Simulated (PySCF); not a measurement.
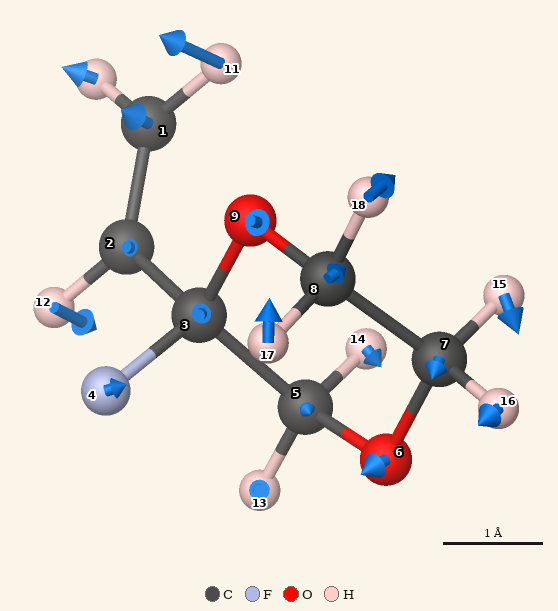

A relaxation of C₆H₉FO₂. The starting structure is drawn; blue arrows show the displacements, magnified 5 times. The two geometries are superimposed by the best rigid fit.

The picture is a ball-and-stick view, seen from a free direction.

The start comes from GFN2-xTB. Its atoms were then displaced at random by about 0.01 Å.

The calculation used PBE0-D3(BJ)/def2-SVP geometry optimisation, gas phase in PySCF 2.14.0, density-fitted response routines. 

Which element moves most?

Answer. Hydrogen: up to 0.18 Å, against 0.09 Å for carbon.

What did the optimiser do to the structure, and how much energy did it gain?

Answer. Over 5 geometry steps the energy falls by 3.12 kcal/mol. The atom that moves furthest after the best rigid fit is an H atom (0.18 Å). By element the largest moves are H 0.18 Å, C 0.09 Å, O 0.08 Å, F 0.05 Å. Near-neighbour distances that change, for instance: C–H 1.050 → 1.093 Å, C–C 1.536 → 1.511 Å, C–H 1.077 → 1.099 Å, C–O 1.400 → 1.380 Å. Bond angles that change, for instance: H–C–H 112.2° → 108.8°, C–O–C 111.4° → 113.7°, C–C–C 109.7° → 111.9°. Cost: 2.4 min on 1 thread of Arm Neoverse N1, with other jobs on the host.
